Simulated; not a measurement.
# Diffusion in liquid SrBr₂

117 atoms of SrBr₂, liquid at about 950 K and 3.68 g/cm³, followed by molecular dynamics with forces from PBE+D3(BJ). The plot shows the mean square of the distance that atoms have moved after a given time.

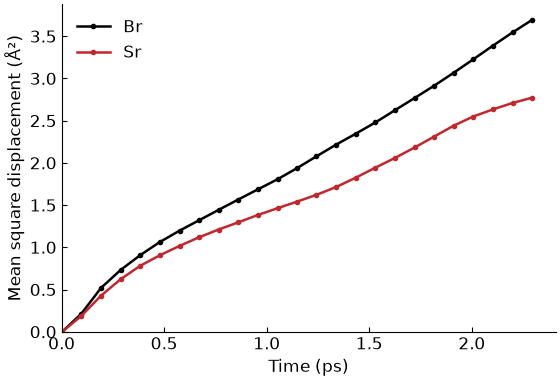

Br reaches 3.7 Å² after 2.3 ps and Sr 2.8 Å². The slope of the second half, divided by six, gives diffusion coefficients of about 3 × 10⁻⁵ cm²/s for Br and 2 × 10⁻⁵ cm²/s for Sr; a run this short in a cell this small gives such values only roughly.

Values given without a source come from calculations.

Run time: 15 min on 1 × NVIDIA GB200 with 32 threads of Arm Neoverse V2, shared host (dynamics of 1530 steps, PBE+D3(BJ), SrBr2, 117 atoms, k-mesh 1×1×1, cutoff 420 eV).
